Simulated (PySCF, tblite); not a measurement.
# C5H12OSeSi: geometry, infrared bands and NMR shifts

Aim: predict the infrared bands and NMR shifts of C5H12OSeSi (`C=C[Se][SiH2]OC(C)C`).

Computed with tblite 0.8.0 and PySCF 2.14.0, with density-fitted response routines of our own, on a single molecule in the gas phase. Atoms are numbered from 0 throughout.

**1. The molecule as given**

20 atoms, charge 0, multiplicity 1; geometry from: force field or distance geometry start.

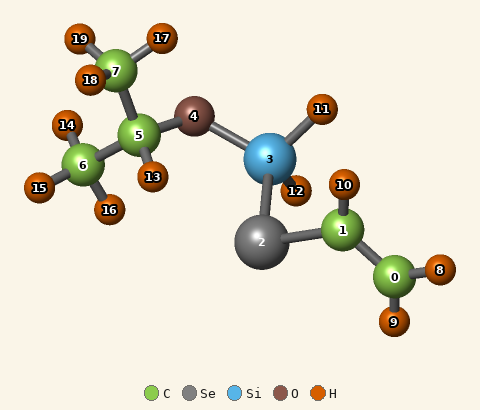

As it starts; carbon green, selenium grey, silicon blue, oxygen brown, hydrogen orange, atoms numbered.

**2. Optimising the geometry with GFN2-xTB**

The job: settings as JSON, then the geometry in Å.

```
{"job": {"kind": "relax", "xc": "GFN2-xTB", "basis": "xTB"}, "charge": 0, "multiplicity": 1}
C      4.372500     0.375400     0.471500
C      3.097200     0.798600     0.611700
Se     1.646200    -0.478300     0.644800
Si     0.533100    -0.205700    -1.338500
O     -1.152800    -0.147200    -1.165400
C     -1.630800    -0.226500     0.131800
C     -2.469000    -1.497500     0.222400
C     -2.435800     1.024200     0.386200
H      5.200000     1.100600     0.462700
H      4.640000    -0.652700     0.361700
H      2.861000     1.862300     0.734600
H      0.987100     1.044100    -1.926500
H      0.928700    -1.271300    -2.273300
H     -0.816500    -0.324200     0.887200
H     -3.302200    -1.459400    -0.512400
H     -2.783900    -1.718900     1.261000
H     -1.747100    -2.316400    -0.059500
H     -1.971200     1.837500    -0.191700
H     -2.485300     1.338600     1.446700
H     -3.476300     0.927400     0.016100
```

Run with:

```bash
OMP_NUM_THREADS=1 python probes_run.py task.json out
```

One launch serves the whole session: the jobs run in the order shown.

Output:

```text
step      E/eV     max force
  0    -702.50657    3.134
  1    -702.74967    1.463
  2    -702.82626    1.163
  3    -702.87082    0.652
  4    -702.91609    0.444
  5    -702.93818    0.501
  6    -702.96470    0.386
  7    -702.97354    0.216
  8    -702.97853    0.154
  9    -702.98166    0.157
 10    -702.98515    0.177
 11    -702.98864    0.140
 12    -702.99249    0.180
 13    -702.99659    0.157
 14    -703.00111    0.150
 15    -703.00594    0.158
 16    -703.01099    0.182
 17    -703.01656    0.213
 18    -703.02301    0.183
 19    -703.02984    0.170
 20    -703.03647    0.180
 21    -703.04278    0.165
 22    -703.04894    0.223
 23    -703.05542    0.205
 24    -703.06195    0.154
 25    -703.06794    0.185
 26    -703.07386    0.178
 27    -703.07986    0.199
 28    -703.08531    0.165
 29    -703.08985    0.186
 30    -703.09346    0.207
 31    -703.09756    0.142
 32    -703.10242    0.118
 33    -703.10582    0.155
 34    -703.10888    0.144
 35    -703.11121    0.094
 36    -703.11326    0.086
 37    -703.11470    0.093
 38    -703.11595    0.113
 39    -703.11735    0.103
 40    -703.11942    0.086
 41    -703.12104    0.110
 42    -703.12317    0.106
 43    -703.12470    0.109
 44    -703.12611    0.092
 45    -703.12748    0.084
 46    -703.12900    0.106
 47    -703.13071    0.127
 48    -703.13260    0.119
 49    -703.13444    0.097
 50    -703.13629    0.111
 51    -703.13835    0.148
 52    -703.14040    0.173
 53    -703.14181    0.161
 54    -703.14393    0.103
 55    -703.14590    0.080
 56    -703.14808    0.099
 57    -703.15072    0.137
 58    -703.15298    0.108
 59    -703.15453    0.067
 60    -703.15556    0.067
 61    -703.15655    0.084
 62    -703.15782    0.100
 63    -703.15964    0.098
 64    -703.16173    0.110
 65    -703.16360    0.096
 66    -703.16512    0.087
 67    -703.16624    0.069
 68    -703.16697    0.069
 69    -703.16768    0.057
 70    -703.16862    0.053
 71    -703.16942    0.062
 72    -703.17022    0.077
 73    -703.17111    0.077
 74    -703.17236    0.078
 75    -703.17407    0.115
 76    -703.17609    0.116
 77    -703.17804    0.088
 78    -703.17962    0.081
 79    -703.18095    0.078
 80    -703.18233    0.120
 81    -703.18360    0.073
 82    -703.18454    0.058
 83    -703.18508    0.064
 84    -703.18592    0.078
 85    -703.18714    0.092
 86    -703.18843    0.072
 87    -703.18942    0.060
 88    -703.19011    0.067
 89    -703.19064    0.060
 90    -703.19109    0.044
 91    -703.19141    0.037
 92    -703.19169    0.041
 93    -703.19203    0.055
 94    -703.19249    0.060
 95    -703.19302    0.055
 96    -703.19342    0.051
 97    -703.19369    0.038
 98    -703.19399    0.044
 99    -703.19424    0.036
100    -703.19442    0.031
101    -703.19455    0.031
102    -703.19475    0.039
103    -703.19507    0.044
104    -703.19547    0.041
105    -703.19582    0.037
106    -703.19612    0.035
107    -703.19642    0.038
108    -703.19679    0.039
109    -703.19709    0.052
110    -703.19752    0.064
111    -703.19793    0.061
112    -703.19879    0.059
113    -703.19923    0.084
114    -703.19977    0.047
115    -703.20030    0.036
116    -703.20056    0.037
117    -703.20128    0.048
118    -703.20200    0.058
119    -703.20249    0.081
120    -703.20315    0.050
121    -703.20375    0.045
122    -703.20490    0.050
123    -703.20534    0.044
124    -703.20593    0.050
125    -703.20627    0.038
126    -703.20658    0.043
127    -703.20700    0.037
128    -703.20741    0.035
129    -703.20774    0.030
130    -703.20788    0.028
131    -703.20802    0.028
132    -703.20816    0.028
133    -703.20835    0.028
134    -703.20853    0.026
135    -703.20868    0.022
136    -703.20879    0.017
137    -703.20887    0.014
138    -703.20892    0.013
139    -703.20896    0.013
140    -703.20900    0.013
141    -703.20905    0.017
142    -703.20911    0.018
143    -703.20917    0.017
144    -703.20924    0.021
145    -703.20933    0.024
146    -703.20945    0.028
147    -703.20956    0.026
148    -703.20966    0.017
149    -703.20973    0.017
150    -703.20979    0.014
151    -703.20983    0.018
152    -703.20987    0.018
153    -703.20990    0.017
154    -703.20993    0.013
155    -703.20996    0.014
156    -703.20998    0.014
157    -703.21001    0.013
158    -703.21005    0.013
159    -703.21009    0.014
160    -703.21012    0.012
161    -703.21014    0.011
162    -703.21016    0.009
```

Along the way: (not every step is listed)

```
step  energy from step 0 (eV)  largest force (eV/Å)
   0                   0.0000                3.1345
   1                  -0.2431                1.4631
   2                  -0.3197                1.1634
   3                  -0.3642                0.6525
   4                  -0.4095                0.4437
   5                  -0.4316                0.5009
   6                  -0.4581                0.3864
   7                  -0.4670                0.2157
   8                  -0.4720                0.1537
  22                  -0.5424                0.2226
  36                  -0.6067                0.0865
  50                  -0.6297                0.1111
  64                  -0.6552                0.1099
  78                  -0.6730                0.0811
  92                  -0.6851                0.0409
 106                  -0.6895                0.0355
 120                  -0.6966                0.0505
 134                  -0.7020                0.0258
 148                  -0.7031                0.0171
 157                  -0.7034                0.0129
 158                  -0.7035                0.0134
 159                  -0.7035                0.0142
 160                  -0.7035                0.0122
 161                  -0.7036                0.0109
 162                  -0.7036                0.0088
```

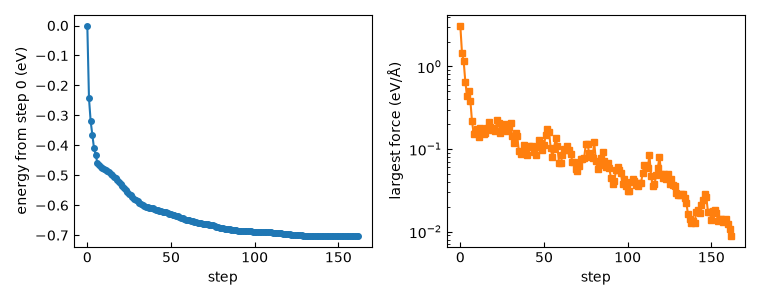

Energy and largest force along the relaxation.

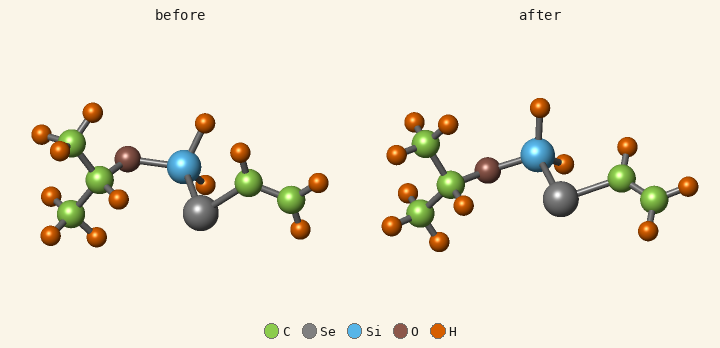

The geometry before (left) and after (right).

Close pairs (by a distance rule), those that changed most:

```
  bond  before (Å)  after (Å)  change (Å)
Si3–O4       1.696      1.603      -0.093
C6–H16       1.127      1.087      -0.041
 C0–C1       1.351      1.321      -0.030
C1–Se2       1.933      1.903      -0.030
C6–H14       1.112      1.087      -0.024
 O4–C5       1.385      1.408      +0.023
 C0–H8       1.100      1.078      -0.023
C6–H15       1.108      1.086      -0.021
```

The next job starts from the end point, and lists it.

**3. Harmonic vibrations with GFN2-xTB**

The job: settings as JSON, then the geometry in Å.

```
{"job": {"kind": "ir", "xc": "GFN2-xTB", "basis": "xTB"}, "charge": 0, "multiplicity": 1}
C      4.626487     0.385024     0.555394
C      3.449743     0.589100    -0.008200
Se     1.804475    -0.001584     0.743701
Si     0.522210     0.225189    -1.144526
O     -0.923200    -0.411351    -0.868950
C     -1.720672    -0.401913     0.291602
C     -2.662930    -1.597167     0.222188
C     -2.480481     0.914682     0.395069
H      5.533926     0.748931     0.102430
H      4.725744    -0.151793     1.484137
H      3.338491     1.125191    -0.940041
H      0.480878     1.656729    -1.458307
H      1.024084    -0.603774    -2.228374
H     -1.059603    -0.508302     1.167242
H     -3.305914    -1.506878    -0.649931
H     -3.275856    -1.643922     1.117712
H     -2.089017    -2.516024     0.137010
H     -1.780603     1.743855     0.465424
H     -3.114938     0.911957     1.276798
H     -3.097974     1.052728    -0.489449
```

Output:

```text
mode    cm-1     km/mol
  1      18.3      0.03
  2      26.1      1.42
  3      42.3      0.68
  4      55.0      1.41
  5      97.1      3.27
  6     114.5      0.70
  7     180.7      0.01
  8     204.7      0.75
  9     254.8      1.01
 10     310.8     10.67
 11     328.5      0.25
 12     375.4     48.46
 13     407.1      3.25
 14     462.4      2.05
 15     495.7     50.21
 16     534.9      1.10
 17     567.2      6.73
 18     584.0     44.27
 19     696.9    319.95
 20     757.8    332.89
 21     795.9    148.59
 22     857.5     12.18
 23     925.1     17.88
 24     941.4      2.00
 25     969.5      1.16
 26     983.3     25.77
 27     993.4      4.77
 28    1070.9    133.90
 29    1148.8     12.95
 30    1161.6    104.02
 31    1175.4    163.87
 32    1229.5     63.80
 33    1315.2     12.81
 34    1331.2     15.67
 35    1377.7      5.90
 36    1392.6     16.69
 37    1404.4     10.32
 38    1471.5      2.23
 39    1481.5      2.61
 40    1484.1      0.36
 41    1495.5      4.11
 42    1639.7     68.92
 43    2210.4    258.90
 44    2327.1    224.86
 45    2837.3     68.21
 46    3036.2     16.42
 47    3040.0     15.23
 48    3041.1     19.26
 49    3043.2     43.93
 50    3046.6      0.71
 51    3049.5     15.53
 52    3051.9     50.34
 53    3090.7      9.75
 54    3121.2     29.24
```

The strongest bands and the atoms that carry them (share of the mass-weighted mode):

```
cm⁻¹  km/mol                         atoms
 697   319.9            H11 56 %, H12 25 %
 758   332.9   H11 32 %, H12 22 %, O4 15 %
 796   148.6  H12 32 %, H11 23 %, Si3 16 %
1071   133.9             O4 41 %, H15 13 %
1162   104.0    C5 33 %, O4 20 %, H14 11 %
1175   163.9              C5 36 %, O4 11 %
2210   258.9                      H11 96 %
2327   224.9                      H12 96 %
```

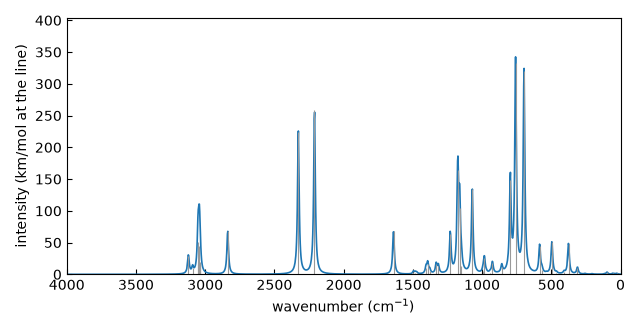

The infrared spectrum from these modes, unscaled. Lines are broadened to a width of 14 cm⁻¹ (Lorentzian).

**4. NMR shieldings: PBE0/pcSseg-1**

Settings changed since step 3:

```diff
@@ -1,2 +1,2 @@
-{"job": {"kind": "ir", "xc": "GFN2-xTB", "basis": "xTB"}, "charge": 0, "multiplicity": 1}
+{"job": {"kind": "nmr", "xc": "PBE0", "basis": "pcSseg-1"}, "charge": 0, "multiplicity": 1}
 C      4.626487     0.385024     0.555394
```

Method: GIAO PBE0/pcSseg-1 NMR shielding, non-relativistic, gas phase.

Output:

```text
coarse grid: 74488 points
cycle   1  E = -2962.9032916693  dE = -1.661e-01  |g| = 9.823e-01  |ddm| = 4.047e+00
cycle   2  E = -2962.7599646380  dE =  1.433e-01  |g| = 1.202e+00  |ddm| = 1.577e+00
cycle   3  E = -2963.0088369827  dE = -2.489e-01  |g| = 2.702e-01  |ddm| = 1.243e+00
cycle   4  E = -2963.0213516143  dE = -1.251e-02  |g| = 6.185e-02  |ddm| = 2.364e-01
cycle   5  E = -2963.0220999809  dE = -7.484e-04  |g| = 2.035e-02  |ddm| = 6.308e-02
cycle   6  E = -2963.0222016710  dE = -1.017e-04  |g| = 6.436e-03  |ddm| = 2.333e-02
cycle   7  E = -2963.0222118856  dE = -1.021e-05  |g| = 1.759e-03  |ddm| = 6.120e-03
cycle   8  E = -2963.0222125425  dE = -6.569e-07  |g| = 5.832e-04  |ddm| = 2.019e-03
final grid: 156712 points
cycle   9  E = -2963.0222468060  dE =  4.751e-08  |g| = 8.540e-04  |ddm| = 2.113e-03
cycle  10  E = -2963.0222464988  dE =  3.071e-07  |g| = 1.374e-03  |ddm| = 2.022e-03
cycle  11  E = -2963.0222470025  dE = -5.037e-07  |g| = 1.101e-04  |ddm| = 1.219e-03
cycle  12  E = -2963.0222470057  dE = -3.268e-09  |g| = 1.493e-05  |ddm| = 1.041e-04
cycle  13  E = -2963.0222470058  dE = -4.547e-11  |g| = 4.435e-06  |ddm| = 1.533e-05
converged SCF energy = -2963.0222470058

GIAO shielding tensors (ppm)
atom      isotropic    diamagn.    paramagn.     s11        s22        s33       span
  0 C       59.992     251.607    -191.615    -60.459     80.270    160.167    220.626
  1 C       53.142     258.380    -205.238    -56.140     52.934    162.631    218.771
  2 Se    1853.709    3005.612   -1151.903   1351.774   1733.990   2475.363   1123.589
  3 Si     365.416     881.518    -516.102    326.983    345.579    423.685     96.702
  4 O      272.450     399.579    -127.129    234.147    274.662    308.540     74.393
  5 C      115.620     242.233    -126.613     88.861    103.324    154.675     65.814
  6 C      159.431     247.246     -87.815    140.780    150.907    186.606     45.826
  7 C      161.426     249.367     -87.941    145.825    152.918    185.534     39.708
  8 H       25.732      26.370      -0.638     21.639     24.589     30.969      9.330
  9 H       25.862      31.269      -5.407     21.897     23.952     31.738      9.841
 10 H       25.546      30.869      -5.323     21.399     23.755     31.485     10.085
 11 H       25.601      30.907      -5.307     21.550     24.549     30.703      9.152
 12 H       26.112      30.660      -4.548     21.659     24.977     31.701     10.042
 13 H       27.842      34.024      -6.182     22.778     29.323     31.425      8.647
 14 H       30.402      29.327       1.075     27.358     28.471     35.377      8.019
 15 H       30.776      28.898       1.878     26.752     28.199     37.377     10.625
 16 H       30.130      30.235      -0.105     25.745     28.773     35.873     10.127
 17 H       30.098      31.923      -1.825     25.296     30.091     34.907      9.611
 18 H       30.695      29.930       0.766     26.748     28.066     37.271     10.523
 19 H       30.527      30.309       0.218     27.798     28.246     35.536      7.738
```

It took 94 s on 1 thread of Arm Neoverse N1, shared host; peak memory 0.96 GiB.

The references, computed at this level on geometries of the same kind, shield at (ppm): ¹H TMS 31.72, ¹³C TMS 186.9, ²⁹Si TMS 349.2, ¹⁷O H2O 336.1, ⁷⁷Se Me2Se 1758. Their shielding less the atom's gives the shift. The references are single molecules in the gas phase, so shifts against H2O, NH3, PH3, H3PO4 or CFCl3 are not on the usual liquid scales and can be off by tens of ppm. Atoms listed in one row are averaged.

```
                       atoms                            environment  σ (ppm)  δ (ppm)
                          C1                              alkene CH     53.1    133.8
                          C0                   terminal =CH2 carbon     60.0    126.9
                          C5                     sp3 CH bonded to O    115.6     71.3
                      C6, C7                          methyl carbon    160.4     26.5
                         H10               hydrogen on an alkene CH    25.55     6.17
                          H8     hydrogen on a terminal =CH2 carbon    25.73     5.98
                    H11, H12  hydrogen on a silicon bonded to O, Se    25.86     5.86
                          H9     hydrogen on a terminal =CH2 carbon    25.86     5.85
                         H13      hydrogen on an sp3 CH bonded to O    27.84     3.88
H14, H15, H16, H17, H18, H19            hydrogen on a methyl carbon    30.44     1.28
                         Se2               selenium bonded to C, Si     1854      -95
                         Si3           silicon bonded to O, Se, 2 H    365.4    -16.3
                          O4                 oxygen bonded to C, Si    272.4     63.6
```

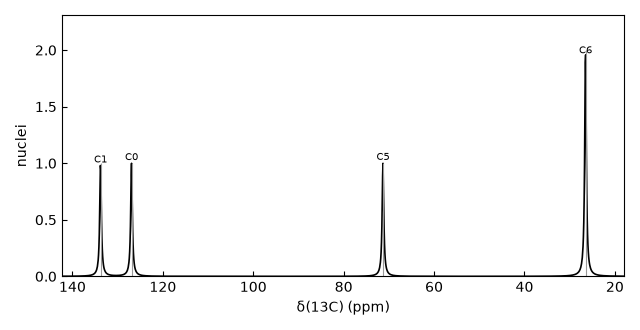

¹³C lines at the computed shifts, without couplings. Lines are broadened to a width of 0.43 ppm (Lorentzian).

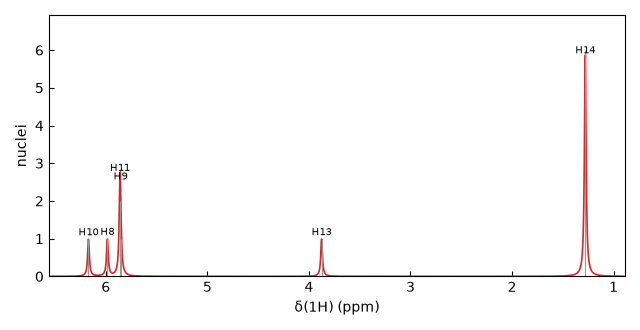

¹H lines at the computed shifts, without couplings. Lines are broadened to a width of 0.02 ppm (Lorentzian).

The run also stored atomic charges by several schemes (e):

```
 atoms  Mulliken    IAO  Hirshfeld  ESP fit
    C0     -0.12  -0.32      -0.11    -0.46
    C1     -0.30  -0.26      -0.07    -0.10
   Se2     -0.32  -0.09      -0.04    -0.22
   Si3      0.84   0.90       0.35     0.26
    O4     -0.61  -0.64      -0.21    -0.30
    C5     -0.06   0.12       0.06     0.39
C6, C7     -0.23  -0.43      -0.12    -0.60
```

ESP fit charges:

C0 -0.46; C1 -0.10; Se2 -0.22; Si3 0.26; O4 -0.30; C5 0.39; C6 -0.64; C7 -0.57; H8 0.18; H9 0.25; H10 0.18; H11 -0.03; H12 -0.03; H13 0.09; H14 0.18; H15 0.18; H16 0.16; H17 0.13; H18 0.15; H19 0.18

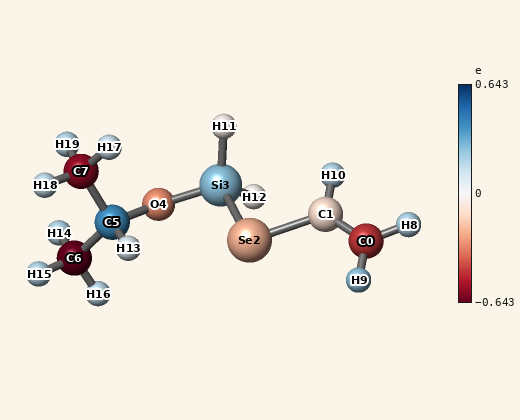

ESP fit charges, as colours on the atoms.

Mayer bond orders: C0–C1 1.93, C1–Se2 1.06, Se2–Si3 0.87, Si3–O4 1.02, O4–C5 0.83, C5–C6 1.04, C5–C7 1.04.

**5. What came out**

```
                                                               quantity                                   value
                              strongest single infrared mode (GFN2-xTB)                    758 cm⁻¹, 333 km/mol
                                           zero-point energy (GFN2-xTB)                           97.3 kcal/mol
¹³C shifts against TMS (PBE0/pcSseg-1, means over atoms taken as alike)            133.8, 126.9, 71.3, 26.5 ppm
 ¹H shifts against TMS (PBE0/pcSseg-1, means over atoms taken as alike)  6.17, 5.98, 5.86, 5.85, 3.88, 1.28 ppm
                              ⁷⁷Se shifts against Me2Se (PBE0/pcSseg-1)                                 -95 ppm
                                ²⁹Si shifts against TMS (PBE0/pcSseg-1)                               -16.3 ppm
                                 ¹⁷O shifts against H2O (PBE0/pcSseg-1)                                63.6 ppm
```

Relaxing lowered the energy by 0.704 eV in 162 steps; the close pair that moved most is Si3–O4, from 1.696 to 1.603 Å. No mode is imaginary among the 54: a minimum at this level. The strongest single mode, at 758 cm⁻¹, is spread over many atoms; the largest shares are those of H11, H12. GFN2-xTB is a fitted tight-binding method: band positions and strengths are rough. Its intensities can rank the bands wrongly. C1 (alkene CH) lies farthest downfield among carbon, at 133.8 ppm; as expected for a trigonal carbon in a double bond. H10 (hydrogen on an alkene CH) lies farthest downfield among hydrogen, at 6.17 ppm; attached to an sp2 carbon and in the plane of the double bond. At PBE0/pcSseg-1: The widest tensor belongs to Se2: span 1124 ppm, with a paramagnetic part of -1152 ppm. Spin-orbit coupling is left out, which matters for shieldings and couplings at and beside the heavy atoms.
